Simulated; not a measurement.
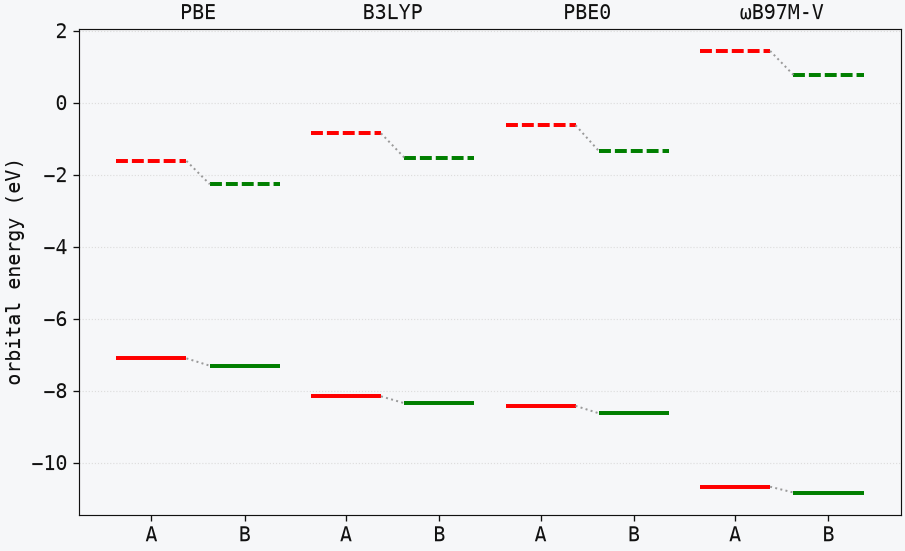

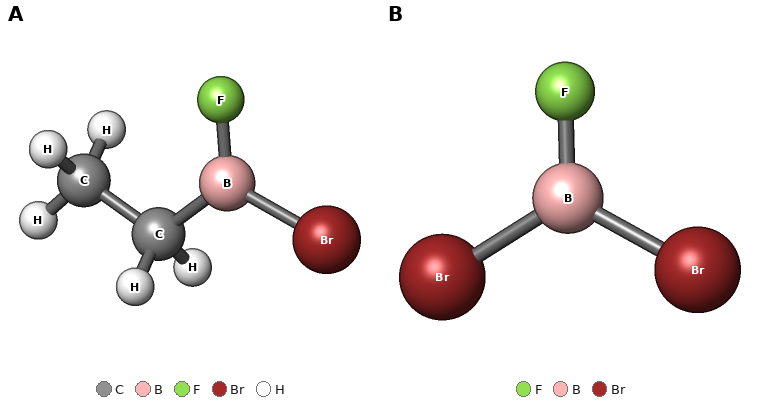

One change: A, C₂H₅BBrF (SMILES CCB(F)Br), becomes B, BBr₂F (SMILES FB(Br)Br). C₂H₅ on B is replaced by Br. HOMO (solid) and LUMO (dashed) computed in def2-TZVPP at PBE0-D4/def2-TZVP geometries, both minima by their frequencies, gas phase. Empty levels above zero depend strongly on the basis.

Question: What does the change do to HOMO and LUMO?

Answer: PBE: the HOMO falls by 0.20 eV, the LUMO falls by 0.65 eV, and the separation goes from 5.49 to 5.04 eV. B3LYP: the HOMO falls by 0.19 eV, the LUMO falls by 0.68 eV, and the separation goes from 7.31 to 6.82 eV. PBE0: the HOMO falls by 0.21 eV, the LUMO falls by 0.72 eV, and the separation goes from 7.80 to 7.29 eV. ωB97M-V: the HOMO falls by 0.16 eV, the LUMO falls by 0.67 eV, and the separation goes from 12.11 to 11.60 eV.

Question: Do the functionals agree on the effect?

Answer: They agree on the direction for both levels; the HOMO shift lies between −0.21 and −0.16 eV and the LUMO shift between −0.72 and −0.65 eV, while the separations themselves differ by up to 6.6 eV between functionals.

Note: one conformer of each flexible molecule.
